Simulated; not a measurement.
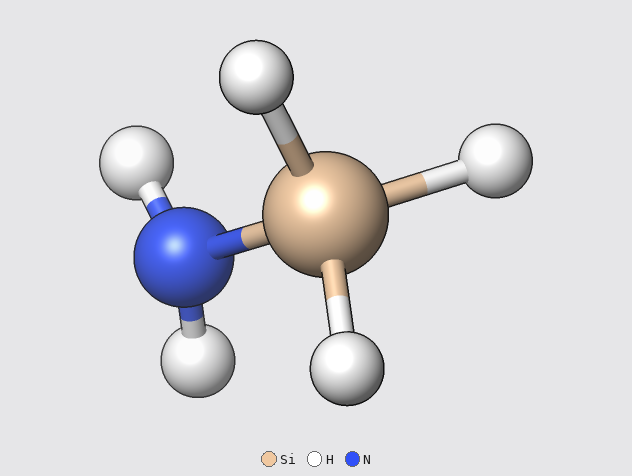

Ball-and-stick drawing of a structure. Every bond is drawn as one stick, whatever its order.

The geometry was computed by an optimisation with PBE0-D4/def2-TZVP.

Which formula does it have?

H5NSi, 7 atoms: 5 hydrogen, 1 nitrogen and 1 silicon.

How many atoms are distinct by symmetry?

5: 1 Si, 1 H, 2 H, 1 N, 2 H.

More results for the same structure follow; atom numbers are the same in all pictures, views and colours differ.

**Shape**

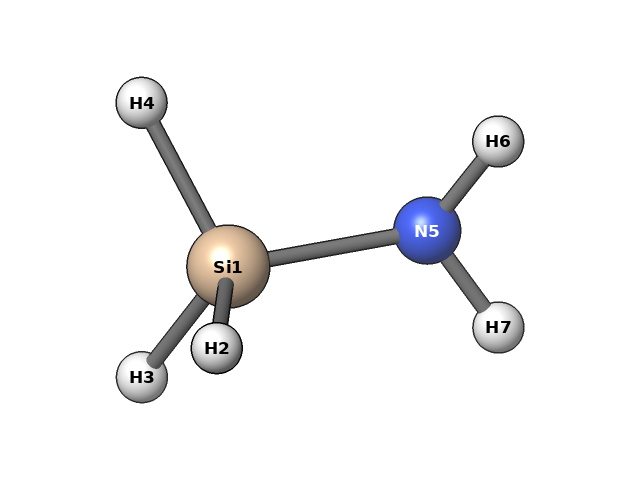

Numbered structure.

Which atoms are bonded, and how long are the bonds?

```csv
bond,length (Å)
Si1–H2,1.494
Si1–H3,1.486
Si1–H4,1.486
Si1–N5,1.720
N5–H6,1.007
N5–H7,1.007
```

**Vibrations**

Harmonic vibrations computed with RKS PBE0-D4/def2-TZVP at a stationary point of the same level.

List the wavenumbers.

15 modes: 173, 390, 625, 702, 852, 916, 924, 978, 984, 1585, 2175, 2227, 2232, 3604, 3695 cm⁻¹.

**Dipole moment**

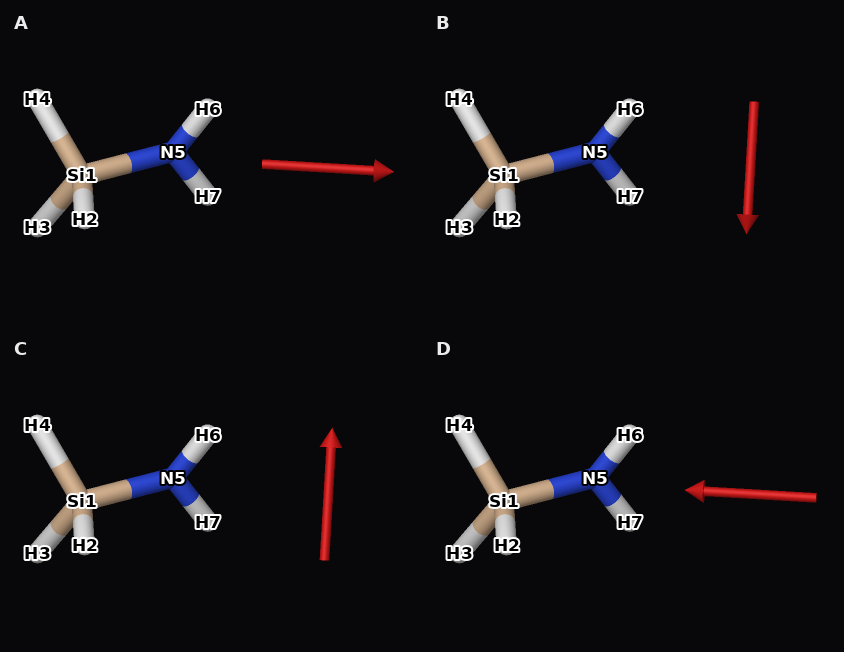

The same molecule four times, each with an arrow. Method: RKS PBE0-D4/def2-TZVP.

Which arrow points along the dipole moment, from the negative to the positive end?

A. The dipole moment is 1.37 D; it points from the side of H3, H4 to the side of H6, H7 (the outermost atoms at the two ends).

**Charges**

The questions are on Mulliken charges. Level of theory: RKS PBE0-D4/def2-TZVP.

Which atom carries the highest charge (most positive or least negative)?

Si1 (0.28 e).

And the lowest?

N5 (−0.63 e).

List the Mulliken charges.

| atom | value (e) |
| --- | --- |
| Si1 | 0.28 |
| H2 | −0.05 |
| H3 | −0.03 |
| H4 | −0.03 |
| N5 | −0.63 |
| H6 | 0.24 |
| H7 | 0.24 |

Mulliken values depend strongly on the basis set and can even reverse the polarity of a bond.

Wall time of the runs with 7 atoms in the input: PBE0-D4/def2-TZVP relaxation, 3.9 s; PBE0-D4/def2-TZVP vibrational analysis, 16 s. They ran on 4 threads of Arm Neoverse V2. Launch command: `dft run in.yaml --threads 4 --pin off --events-out ev --progress --plain --max-ram 9574MiB`. The times give a sense of scale, and aren't a controlled comparison. The hosts were shared, and the program was a development build.
